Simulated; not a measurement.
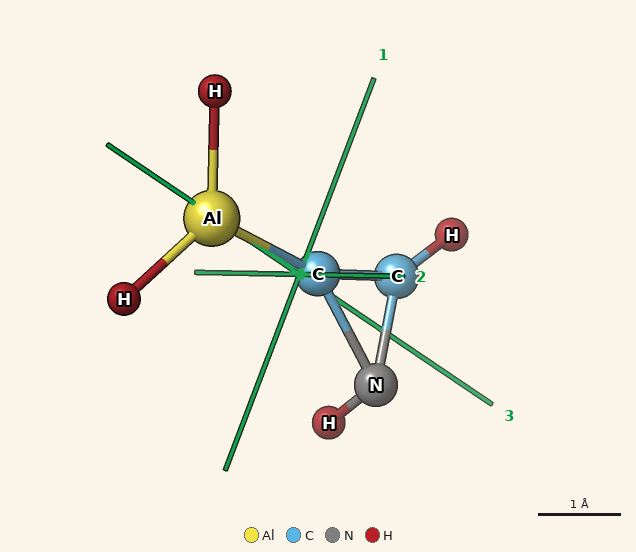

The three principal axes of inertia are drawn and numbered. Atoms fade into the background with distance from the viewer. The geometry was computed by an optimisation with PBE-D4/def2-SVP. No frequency run is at hand to confirm it as a minimum. Masses are those of the most abundant isotopes; constants are for the rigid equilibrium geometry.

Q: Which line is the a axis (least moment of inertia), which b and which c?

A: a is line 3, b is line 1, c is line 2; the moments are 21.7, 158, 177 u Å².

Q: Classify the rotor and give the rotational constants (cm⁻¹).

A: An asymmetric top (C1): A = 0.777, B = 0.107, C = 0.0950 cm⁻¹. Ray's parameter κ is −0.97, close to the prolate limit.

The run behind this (8 atoms in its input) took 20 s on 2 threads of Intel Xeon Platinum 8488C. The host was shared with other jobs. The program was a development build.
